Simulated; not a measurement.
A free Ra atom; electrons: [Rn] 6d2. Method: scalar-relativistic Kohn-Sham, PBE, spin-unpolarised, spherical densities, point nucleus; computed with the in-house radial solver.

```
Z 88
configuration [Rn] 6d2
relativity scalar-relativistic
functional pbe,pbe
spin unpolarised
nucleus point
c 137.035999084
```

Launched within a batch that task.json describes:
```bash
python run_ks.py task.json out
```

Wanted: the radial probability densities P² of 6p, 5p and 5d, each times its occupation.

5p: outer maximum at 0.765 bohr, ⟨r⟩ = 0.825 bohr, 3 nodes, eigenvalue −158.9 eV; 5d: outer maximum at 0.881 bohr, ⟨r⟩ = 0.995 bohr, 2 nodes, eigenvalue −68.5 eV; 6p: outer maximum at 1.84 bohr, ⟨r⟩ = 2.11 bohr, 4 nodes, eigenvalue −15.9 eV.

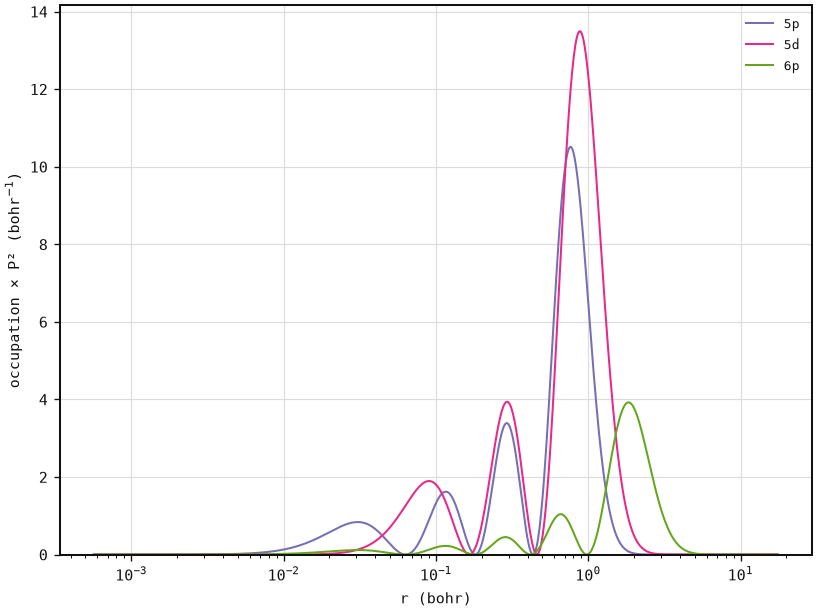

Run time: the run behind this took 0.21 s of wall time on one thread (processor not recorded).
